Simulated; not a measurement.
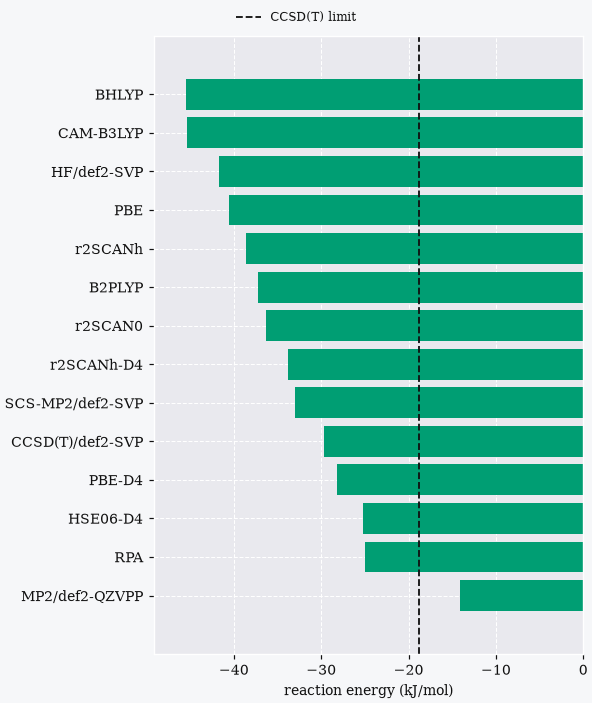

Electronic reaction energy of C₃H₈Cl₃GeN (CC(C)[NH][Ge]([Cl])([Cl])[Cl]) + HF (F) → GeCl₃F ([F][Ge]([Cl])([Cl])[Cl]) + C₃H₉N (CC(C)N) (SMILES in brackets) at several levels (functionals in def2-TZVPP unless a basis is named), isolated molecules at PBE0-D4 triple-zeta geometries, minima by their frequencies, no zero-point or thermal terms. The line is frozen-core CCSD(T) at the basis limit (MP2 extrapolated from triple and quadruple zeta, plus CCSD(T) less MP2 in a smaller set). B2PLYP and RPA hold a correlation term that converges slowly with the basis, so part of the distance to the limit is basis error. No dispersion term is added to BHLYP, CAM-B3LYP, PBE, r2SCANh, B2PLYP and r2SCAN0. The distance of HF/def2-SVP, SCS-MP2/def2-SVP, CCSD(T)/def2-SVP and MP2/def2-QZVPP to the limit includes basis error.

Q: What range do the values span, the line included?

A: From −45.5 kJ/mol (BHLYP) to −14.1 kJ/mol (MP2/def2-QZVPP).

Q: What do zero-point energy and temperature add?

A: Zero-point change 8.2 kJ/mol; at 298.15 K and 1 bar the CCSD(T) limit plus thermal terms gives an enthalpy of reaction of −15.6 and a free energy of −17.9 kJ/mol (harmonic PBE0-D4 modes, ideal gas).

Note: no scalar relativity up to krypton; outer-core shells are correlated without core-valence functions, which makes the correlated values less sure; one conformer of each flexible molecule.
